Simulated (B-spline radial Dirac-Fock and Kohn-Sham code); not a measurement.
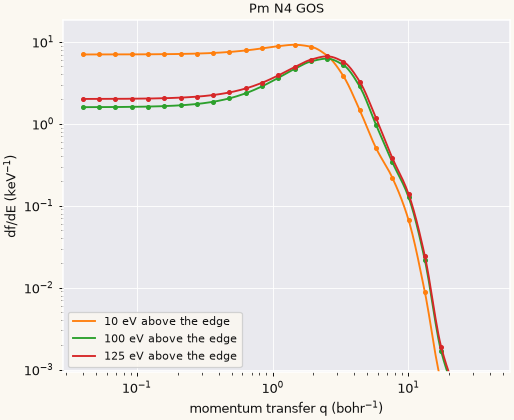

Figure. The generalised oscillator strength of one subshell against momentum transfer, at the energies in the key. Species: neutral promethium, N4 (4d3/2) edge at 120.0 eV. Computed with a B-spline radial code: first Born approximation, a Dirac–Hartree–Slater potential with a Latter tail, continuum alone (no white lines).

What can be read from it?

At 125 eV above the edge the optical limit (small q) is 2.01 keV⁻¹; the strength rises to 6.66 keV⁻¹ at q ≈ 2.5 bohr⁻¹ and has dropped to half near q ≈ 4.4 bohr⁻¹. At 10 eV above the edge the optical limit is 7.01 keV⁻¹.
